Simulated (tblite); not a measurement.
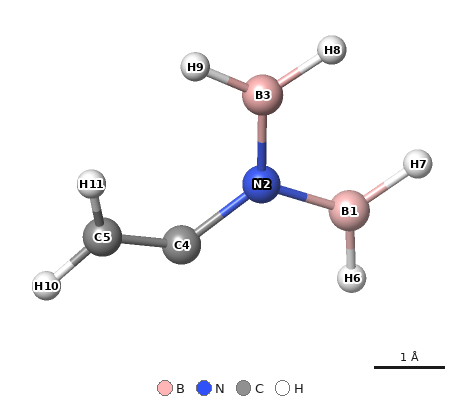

C2H6B2N (multiplicity 2), before the relaxation. A ball-and-stick model, seen at a tilt.

All numbers below come from GFN2-xTB geometry optimisation, gas phase in tblite.

```xyz
11

B    -1.5183    1.1551    0.3171
N    -0.3685    0.2110    0.0534
B    -0.5882   -1.2971    0.2868
C     0.8655    0.7948   -0.4111
C     2.0097    0.1210   -0.5523
H    -1.4008    2.3200    0.1458
H    -2.5721    0.7529    0.6861
H    -1.6384   -1.6802    0.6734
H     0.2301   -2.0993    0.0188
H     2.8771    0.6524   -0.9152
H     2.1094   -0.9281   -0.3287
```

Question: Where does the relaxation end?

Answer: The largest move after the best rigid fit is that of H11, 1.58 Å. By element the largest moves are H 1.58 Å, C 0.67 Å, B 0.35 Å, N 0.30 Å. Some distances before and after: N2–B3 1.542 → 1.434 Å, N2–C4 1.442 → 1.338 Å, B1–N2 1.511 → 1.435 Å, C4–C5 1.335 → 1.293 Å. Bond angles that change, for instance: N2–C4–C5 124.3° → 148.1°, B3–N2–C4 124.5° → 118.7°, H6–B1–H7 117.8° → 122.4°. Among other motions, groups turn about N2–C4 by about 80°. The energy falls by 19.5 kcal/mol in 76 geometry steps. The run took 0.26 s on 1 thread of Intel(R) Xeon(R) Platinum 8488C, on a shared host.

The structure at the end:

```xyz
11

B    -1.2767    1.0410    0.3523
N    -0.4478   -0.0710   -0.0145
B    -0.8734   -1.4318    0.1423
C     0.7295    0.1696   -0.6020
C     2.0010    0.3649   -0.4729
H    -0.8862    2.1277    0.1573
H    -2.3158    0.8285    0.8378
H    -1.9106   -1.6389    0.6337
H    -0.1683   -2.2927   -0.2227
H     2.6384    0.5381   -1.3263
H     2.5153    0.3671    0.4890
```

The end point in the same view:

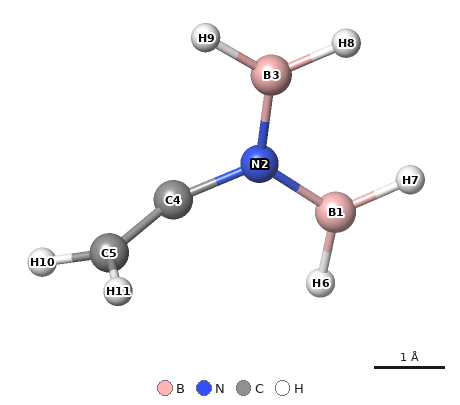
